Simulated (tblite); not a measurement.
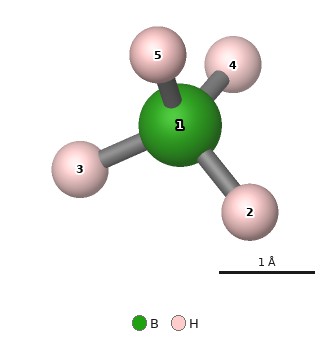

**Figure 1.** The input geometry (ball-and-stick view, seen at an oblique angle; atoms are numbered from 1 in the order of the input). Bond lengths as drawn: B–H 1.23 Å.

Molecular dynamics, with input and output: BH$_{4}$ (charge −1)

BH$_{4}$ (borohydride), charge −1, SMILES [BH4-], computed with GFN2-xTB Langevin dynamics, gas phase (tblite 0.8.0).

## The program's output
```
t/fs     T/K      E/eV
    0.0   116.4    -93.85832
   25.0   201.8    -93.80640
   50.0   232.2    -93.79690
   75.0   238.8    -93.80513
  100.0   243.9    -93.75643
  125.0   281.2    -93.79598
  150.0   164.1    -93.77713
  175.0   210.0    -93.78707
  200.0   205.2    -93.77225
  225.0   151.8    -93.69896
  250.0   241.8    -93.75383
  275.0   194.9    -93.78223
  300.0   215.9    -93.81181
  325.0   252.3    -93.81756
  350.0   181.8    -93.75475
  375.0   286.0    -93.80859
  400.0   202.2    -93.80017
  425.0   241.3    -93.83007
  450.0   254.3    -93.80268
  475.0   290.0    -93.78464
  500.0   275.0    -93.75400
  525.0   548.8    -93.83107
  550.0   658.0    -93.74084
  575.0   665.9    -93.79175
  600.0   567.2    -93.71808
  625.0   443.7    -93.60727
  650.0   502.7    -93.69684
  675.0   381.5    -93.66816
  700.0   344.0    -93.72694
  725.0   164.0    -93.69410
  750.0   296.4    -93.75512
  775.0   136.0    -93.72560
  800.0   122.8    -93.70643
  825.0   228.1    -93.72058
  850.0   273.9    -93.77036
  875.0   263.2    -93.70940
  900.0   398.8    -93.71386
  925.0   539.9    -93.78423
  950.0   438.5    -93.74056
  975.0   461.9    -93.69780
 1000.0   511.7    -93.74776
```

## Trajectory as extended XYZ (Å, eV, eV/Å), 18 of the 41 frames kept, from step=0 to step=40
```
5
Properties=species:S:1:pos:R:3:forces:R:3 step=0 time_fs=0.0 energy=-93.85832 temperature=116.4
B     0.0019    0.0005   -0.0036   -0.0032   0.0009   0.0019
H    -0.7828   -0.8231   -0.4678    0.0010  -0.0014  -0.0016
H     0.1655   -0.2197    1.1939    0.0009  -0.0006   0.0024
H    -0.4558    1.1310   -0.1529    0.0015   0.0010  -0.0011
H     1.0798   -0.0858   -0.5868   -0.0002   0.0001  -0.0016
5
Properties=species:S:1:pos:R:3:forces:R:3 step=2 time_fs=50.0 energy=-93.79690 temperature=232.2
B    -0.2038    0.0175   -0.0356    0.2914   1.0531   0.1834
H    -0.9149   -0.8450   -0.4468   -0.4578  -0.2084  -0.2197
H     0.3617   -0.3899    0.9813   -0.0416   0.1883  -0.0365
H    -0.8490    1.1268    0.2138    0.2488  -0.8680  -0.0307
H     0.6412    0.3209   -0.8900   -0.0408  -0.1650   0.1035
5
Properties=species:S:1:pos:R:3:forces:R:3 step=5 time_fs=125.0 energy=-93.79598 temperature=281.2
B    -0.6598    0.0692    0.1678   -0.5602  -0.7239   0.2462
H    -1.7044   -0.6310   -0.0915    0.6852   0.0579  -0.0875
H    -0.3193   -0.2042    1.3233    0.1154  -0.0535  -0.1294
H    -1.0433    1.1908    0.1494   -0.0090   0.8154  -0.0907
H     0.2661   -0.1093   -0.6234   -0.2314  -0.0958   0.0614
5
Properties=species:S:1:pos:R:3:forces:R:3 step=7 time_fs=175.0 energy=-93.78707 temperature=210.0
B    -0.8014    0.1726    0.2683   -0.6291  -1.2967   0.6884
H    -1.9122   -0.4311    0.4768    0.2286   0.3733  -0.1791
H    -0.1617   -0.0648    1.3118    0.1042   0.3544  -0.2500
H    -1.0118    1.3371    0.0858    0.1432   0.2682  -0.1153
H    -0.2827   -0.4308   -0.6583    0.1530   0.3008  -0.1440
5
Properties=species:S:1:pos:R:3:forces:R:3 step=9 time_fs=225.0 energy=-93.69896 temperature=151.8
B    -0.8904    0.3267    0.3392   -0.8523  -1.5336  -0.3632
H    -1.7506   -0.6893    0.4166    0.3222   0.7879   0.3228
H    -0.1782    0.3255    1.2817    0.1307   0.2247   0.8291
H    -1.4843    1.3385    0.1136   -0.1115   0.3584   0.0661
H    -0.2253   -0.0299   -0.5775    0.5108   0.1626  -0.8548
5
Properties=species:S:1:pos:R:3:forces:R:3 step=12 time_fs=300.0 energy=-93.81181 temperature=215.9
B    -0.9071    0.4266    0.4301    0.1795   0.1983   0.5802
H    -0.8079   -0.8017    0.5407    0.3167   0.2170   0.0164
H    -0.7267    1.0039    1.5570    0.0736  -0.3890  -0.4645
H    -2.0407    0.6457    0.1136   -0.4831   0.2222  -0.2758
H    -0.1264    0.9132   -0.3984   -0.0866  -0.2485   0.1437
5
Properties=species:S:1:pos:R:3:forces:R:3 step=14 time_fs=350.0 energy=-93.75475 temperature=181.8
B    -0.9891    0.3551    0.5781    0.6325  -0.1473   0.9594
H    -0.4331   -0.6956    1.0165   -0.4621   0.2775   0.1448
H    -1.4912    1.0574    1.5685    0.4771  -0.5138  -0.7501
H    -1.8561    0.0360   -0.1802   -0.2522   0.0557  -0.3062
H    -0.0473    0.9326    0.0307   -0.3952   0.3279  -0.0479
5
Properties=species:S:1:pos:R:3:forces:R:3 step=16 time_fs=400.0 energy=-93.80017 temperature=202.2
B    -1.2274    0.1787    0.5806    0.6916   0.8285   0.6115
H    -0.5449   -0.4916    1.3683   -0.2154  -0.1291  -0.1331
H    -1.8826    1.0198    1.2909    0.0990  -0.4976  -0.5294
H    -1.8882   -0.4931   -0.1502   -0.4564  -0.2615  -0.0137
H    -0.4198    0.8123   -0.1193   -0.1187   0.0598   0.0647
5
Properties=species:S:1:pos:R:3:forces:R:3 step=19 time_fs=475.0 energy=-93.78464 temperature=290.0
B    -1.3084    0.1729    0.0762   -0.2166  -0.9628  -0.5194
H    -0.6812   -0.5235    0.8744    0.2797   0.3181  -0.0185
H    -2.1596    0.7716    0.6498   -0.2401   0.6286   0.3998
H    -1.9490   -0.6691   -0.6185    0.3001   0.2653  -0.1649
H    -0.6062    0.8982   -0.6488   -0.1230  -0.2492   0.3029
5
Properties=species:S:1:pos:R:3:forces:R:3 step=21 time_fs=525.0 energy=-93.83107 temperature=548.8
B    -1.0648    0.0481   -0.2564    0.4117   0.3552   0.0133
H    -0.5214   -0.8253    0.4017    0.0128   0.0025   0.2067
H    -2.1133    0.3958    0.2258   -0.4571  -0.1997   0.1237
H    -1.1904   -0.3596   -1.3874   -0.1962  -0.0521  -0.3185
H    -0.3688    1.0698   -0.2776    0.2288  -0.1059  -0.0253
5
Properties=species:S:1:pos:R:3:forces:R:3 step=24 time_fs=600.0 energy=-93.71808 temperature=567.2
B    -1.0065   -0.2765   -0.9725    2.2921  -0.6900   0.0166
H    -0.4027   -1.4628   -1.1871   -0.5094   0.8145   0.1466
H    -2.1406   -0.4170   -1.0355   -1.4604  -0.1349  -0.0124
H    -0.5803    0.4778   -1.8534   -0.1059   0.0008   0.1892
H    -0.6165    0.0960    0.1551   -0.2165   0.0096  -0.3400
5
Properties=species:S:1:pos:R:3:forces:R:3 step=26 time_fs=650.0 energy=-93.69684 temperature=502.7
B    -0.8124   -0.5631   -1.4451    2.0513   0.1767  -0.8865
H    -0.1757   -1.2826   -2.3408   -0.0497   0.5006   0.5147
H    -1.7924   -1.1371   -1.3176   -1.4903  -0.4951   0.5789
H    -0.9694    0.5599   -1.9586    0.0013  -0.2233   0.3330
H    -0.0868   -0.5166   -0.3965   -0.5126   0.0411  -0.5401
5
Properties=species:S:1:pos:R:3:forces:R:3 step=28 time_fs=700.0 energy=-93.72694 temperature=344.0
B    -0.7281   -0.7161   -1.8815    0.9087  -1.4744   0.0628
H    -0.5215   -1.1969   -3.0249   -0.0579   0.3230   0.2959
H    -1.3555   -1.5224   -1.2313   -0.0308  -0.6442   0.2244
H    -1.3869    0.2102   -1.8613   -0.8635   1.8104  -0.4380
H     0.3389   -0.4998   -1.2969    0.0435  -0.0149  -0.1451
5
Properties=species:S:1:pos:R:3:forces:R:3 step=31 time_fs=775.0 energy=-93.72560 temperature=136.0
B    -0.8598   -0.9726   -2.0587    0.2984   1.4995   0.8653
H    -0.9078   -1.2372   -3.2236   -0.1746  -0.2834  -0.2032
H    -1.3709   -1.7755   -1.2829    0.2537  -0.0829  -0.3234
H    -1.5061    0.1747   -1.8534    0.4512  -0.7948  -0.2561
H     0.3816   -0.7185   -1.7513   -0.8288  -0.3383  -0.0826
5
Properties=species:S:1:pos:R:3:forces:R:3 step=33 time_fs=825.0 energy=-93.72058 temperature=228.1
B    -0.9158   -0.9763   -1.9010    0.6930   1.9562   0.2398
H    -1.0336   -1.0435   -3.0796    0.3242  -0.3960  -0.7370
H    -1.6515   -1.6961   -1.3666   -0.6309  -0.7527   0.6701
H    -1.2336    0.2461   -1.6590   -0.1527  -0.4063   0.1672
H     0.2548   -1.0373   -1.4680   -0.2336  -0.4012  -0.3401
5
Properties=species:S:1:pos:R:3:forces:R:3 step=35 time_fs=875.0 energy=-93.70940 temperature=263.2
B    -0.8209   -0.8339   -1.8553    0.9894  -0.2752   0.8555
H    -1.1419   -0.6203   -2.9733    0.3517   0.3138  -0.7896
H    -1.7350   -1.3861   -1.3761   -1.0655  -0.2948   0.7915
H    -0.5249    0.2021   -1.1915   -0.1342  -0.3645  -0.4118
H     0.1227   -1.6967   -1.7166   -0.1415   0.6207  -0.4456
5
Properties=species:S:1:pos:R:3:forces:R:3 step=38 time_fs=950.0 energy=-93.74056 temperature=438.5
B    -0.6901   -0.4221   -1.4763    0.2932   0.8183   0.4307
H    -0.2605    0.5114   -2.2007    0.2010  -0.6848  -0.1904
H    -1.8346    0.0002   -1.2162    0.1586  -0.5741   0.2592
H     0.0647   -0.4112   -0.4374   -0.5870  -0.0627  -0.4009
H    -0.6745   -1.5636   -1.9563   -0.0658   0.5033  -0.0986
5
Properties=species:S:1:pos:R:3:forces:R:3 step=40 time_fs=1000.0 energy=-93.74776 temperature=511.7
B    -0.8156   -0.4202   -1.1126    0.4186  -0.1629   0.9033
H     0.4001   -0.0756   -1.1763   -0.5401  -0.1903  -0.3857
H    -1.5103    0.5979   -1.0393    0.0895  -0.2002   0.2709
H    -0.8556   -1.1507   -0.0068   -0.3131   0.6074  -0.7996
H    -1.2309   -1.0808   -2.0526    0.3451  -0.0539   0.0111
```

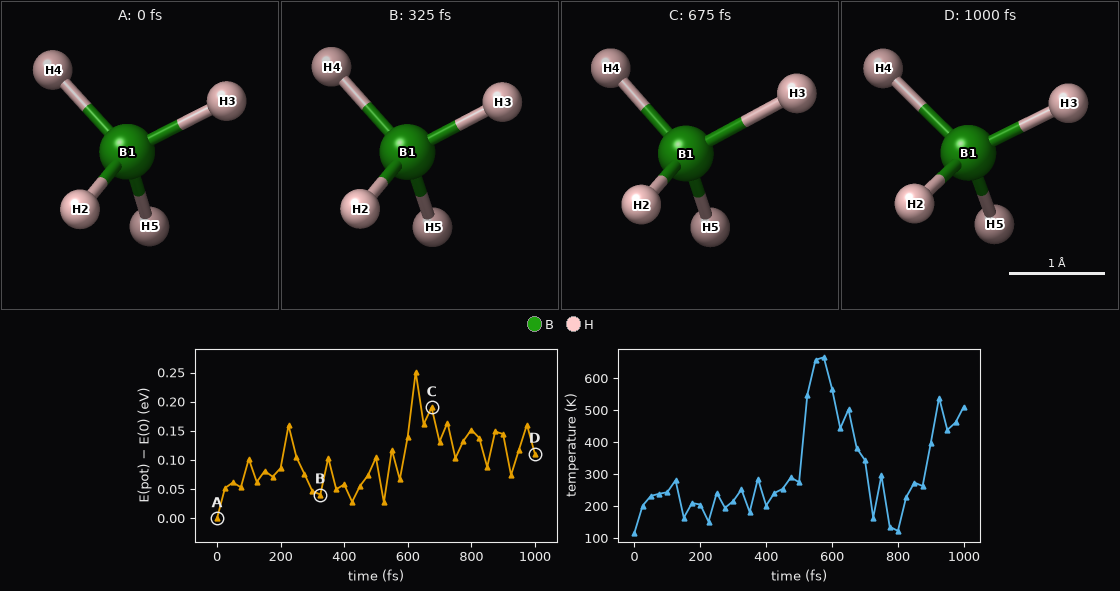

**Figure 2.** Frames of the molecular dynamics (ball-and-stick, seen at a tilt) above the curves, on which the letters mark them. The trajectory kept here has 41 frames over 1000 fs. The temperature starts at 116 K, ranges from 116 to 666 K and averages 392 K over the second half. The potential energy ends 0.111 eV above its first value. After an unweighted best fit of the last frame on the first, the root-mean-square displacement is 0.06 Å.

This output came from the following input.

## Input
```
{"job": {"kind": "md", "xc": "GFN2-xTB", "basis": "xTB", "temperature": 300, "steps": 2000, "every": 50}, "charge": -1, "multiplicity": 1}
B      0.001896     0.000543    -0.003592
H     -0.782751    -0.823132    -0.467764
H      0.165501    -0.219749     1.193940
H     -0.455786     1.130980    -0.152942
H      1.079763    -0.085789    -0.586827
```

The first line tells a small driver script what to run in tblite; the rest is the geometry in Å.

Command:
```bash
OMP_NUM_THREADS=1 python <driver script> task.json out
```

## Summary

| quantity | value |
| --- | --- |
| outcome | finished |
| mean temperature over the second half | 392 K |
| trajectory | 41 frames kept, 1000 fs |
| hardware | 1 CPU thread, shared host |
| wall time | 9.3 s |
| peak memory | 0.18 GiB |

Hardware: one thread of Intel Xeon at 2.5 GHz. The machine was shared with other jobs.
